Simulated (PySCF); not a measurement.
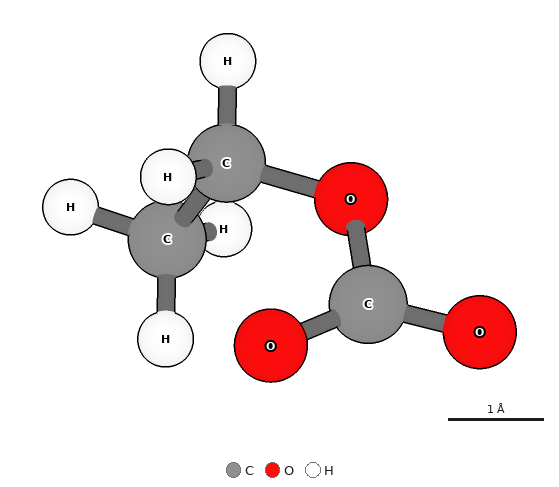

*The input geometry (ball-and-stick view, seen at a tilt).*

Spin–spin coupling calculation of C3H5O3 (charge −1)

C3H5O3, charge −1, SMILES CCOC(=O)[O-], computed with PBE0/6-31++G** indirect spin-spin coupling, non-relativistic, IEF-PCM acetone (PySCF 2.14.0).

The geometry comes from this level: GFN2-xTB. It belongs to a series of runs on one base structure; here: solvent acetone; PBE0/6-31++G**.

The input:
```
{"job": {"kind": "j", "xc": "PBE0", "basis": "6-31++G**", "solvent": "acetone"}, "charge": -1, "multiplicity": 1}
C     -1.266845    -0.576016     0.219803
C     -0.428400     0.550900    -0.391225
O      0.783953     0.095134    -0.896439
C      1.916823     0.061117     0.056342
O      1.679308     0.484810     1.177702
O      2.922071    -0.391613    -0.460291
H     -2.218815    -0.188522     0.582366
H     -1.450905    -1.351714    -0.521505
H     -0.713466    -1.008902     1.049170
H     -0.975119     1.017102    -1.225772
H     -0.243181     1.310376     0.383885
```

The first line tells a small driver script what to run in PySCF; the rest is the geometry in Å.

Run on 1 CPU thread, shared host.

Run as:
```bash
OMP_NUM_THREADS=1 python <driver script> task.json out
```

The program's output:
```
coarse grid: 9616 points
cycle   1  E = -342.6403830988  dE =  7.764e-01  |g| = 1.071e+00  |ddm| = 3.190e+00
cycle   2  E = -342.3958846704  dE =  2.445e-01  |g| = 1.586e+00  |ddm| = 2.251e+00
cycle   3  E = -342.8609907578  dE = -4.651e-01  |g| = 9.552e-02  |ddm| = 1.415e+00
cycle   4  E = -342.8623123183  dE = -1.322e-03  |g| = 5.918e-02  |ddm| = 1.298e-01
cycle   5  E = -342.8629541449  dE = -6.418e-04  |g| = 1.501e-02  |ddm| = 5.261e-02
cycle   6  E = -342.8629998587  dE = -4.571e-05  |g| = 2.810e-03  |ddm| = 1.382e-02
cycle   7  E = -342.8630014592  dE = -1.601e-06  |g| = 7.616e-04  |ddm| = 2.817e-03
final grid: 94112 points
cycle   8  E = -342.8107088019  dE = -9.841e-06  |g| = 1.154e-02  |ddm| = 3.970e-02
cycle   9  E = -342.8106846303  dE =  2.417e-05  |g| = 1.629e-02  |ddm| = 2.128e-02
cycle  10  E = -342.8107347285  dE = -5.010e-05  |g| = 8.042e-04  |ddm| = 1.217e-02
cycle  11  E = -342.8107348763  dE = -1.478e-07  |g| = 1.502e-04  |ddm| = 8.190e-04
cycle  12  E = -342.8107348791  dE = -2.846e-09  |g| = 1.047e-04  |ddm| = 2.175e-04
cycle  13  E = -342.8107348812  dE = -2.041e-09  |g| = 1.889e-05  |ddm| = 8.768e-05
cycle  14  E = -342.8107348812  dE = -6.492e-11  |g| = 6.070e-06  |ddm| = 2.344e-05
```

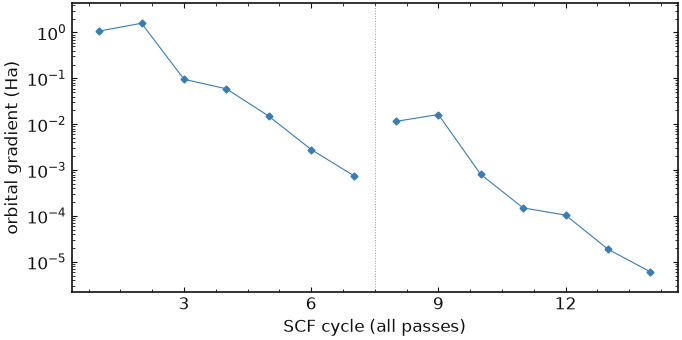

*Convergence of the self-consistent field: orbital gradient against the SCF cycle. The dotted line marks the change from a coarse to the final integration grid.*

The first 7 cycles use a coarse grid, the final grid takes over at cycle 8, and the field converges after 14 cycles in all.

```
converged SCF energy = -342.8107348812

Indirect spin-spin couplings (Hz)
  i      j    bonds     total        FC       PSO       DSO        SD
  0 C    1 C    1     49.074    49.262    -0.399     0.211         -
  0 C    2 O    2     -2.470    -2.668     0.201    -0.004         -
  0 C    3 C    3     -0.050    -0.061     0.006     0.006         -
  0 C    5 O    4     -0.156    -0.174    -0.019     0.037         -
  0 C    6 H    1    137.520   135.831     1.048     0.641         -
  0 C    7 H    1    141.575   139.911     0.989     0.676         -
  0 C    8 H    1    142.910   141.262     0.931     0.717         -
  0 C    9 H    2     -1.300    -1.220     0.101    -0.181         -
  0 C   10 H    2     -1.974    -1.933     0.063    -0.105         -
  1 C    2 O    1     10.849    10.871     0.123    -0.145         -
  1 C    3 C    2     -1.695    -1.562    -0.159     0.026         -
  1 C    4 O    3     -1.977    -2.020     0.061    -0.018         -
  1 C    5 O    3     -0.824    -0.856    -0.034     0.067         -
  1 C    6 H    2     -0.466    -0.534     0.164    -0.096         -
  1 C    7 H    2     -5.315    -5.281     0.060    -0.094         -
  1 C    8 H    2     -5.539    -5.540     0.037    -0.035         -
  1 C    9 H    1    157.199   155.982     0.206     1.012         -
  1 C   10 H    1    152.849   151.690     0.048     1.111         -
  2 O    3 C    1     18.627    15.978     2.854    -0.205         -
  2 O    6 H    3     -5.239    -5.487     0.006     0.242         -
  2 O    7 H    3     -0.621    -0.526    -0.061    -0.034         -
  2 O    8 H    3     -1.076    -1.061     0.001    -0.017         -
  2 O    9 H    2    -10.358    -9.949    -0.454     0.045         -
  2 O   10 H    2     -1.400    -0.876    -0.585     0.061         -
  3 C    4 O    1      3.247    -3.877     7.290    -0.166         -
  3 C    5 O    1      0.195    -6.838     7.192    -0.159         -
  3 C    6 H    4     -0.216    -0.108     0.149    -0.257         -
  3 C    9 H    3      6.879     7.057     0.208    -0.386         -
  3 C   10 H    3      4.034     4.197    -0.402     0.239         -
  4 O    8 H    5     -0.237    -0.127     0.064    -0.174         -
  4 O    9 H    4      0.244     0.126    -0.095     0.213         -
  4 O   10 H    4      0.693     0.651     0.322    -0.279         -
  5 O   10 H    4      0.444     0.129     0.082     0.233         -
  6 H    7 H    2    -15.319   -14.724     2.125    -2.720         -
  6 H    8 H    2    -15.657   -15.088     2.043    -2.612         -
  6 H    9 H    3      1.389     1.488     0.344    -0.443         -
  6 H   10 H    3      1.633     1.663     0.209    -0.239         -
  7 H    8 H    2    -14.530   -14.029     1.955    -2.456         -
  7 H    9 H    3      4.005     4.130     0.364    -0.488         -
  7 H   10 H    3     10.727    11.638     1.802    -2.713         -
  8 H    9 H    3     10.606    11.549     1.842    -2.785         -
  8 H   10 H    3      4.310     4.298     0.063    -0.051         -
  9 H   10 H    2    -13.810   -13.405     1.471    -1.877         -
```

Key numbers:

```csv
quantity,value
outcome,converged
total energy,−342.810735 hartree
HOMO,−6.77 eV
LUMO,0.42 eV
wall time,8.2 s
peak memory,0.66 GiB
```

Settings chosen away from the usual ones: solvent acetone; PBE0/6-31++G**.

Hardware used: one thread of Arm Neoverse V2. The machine was shared with other jobs.
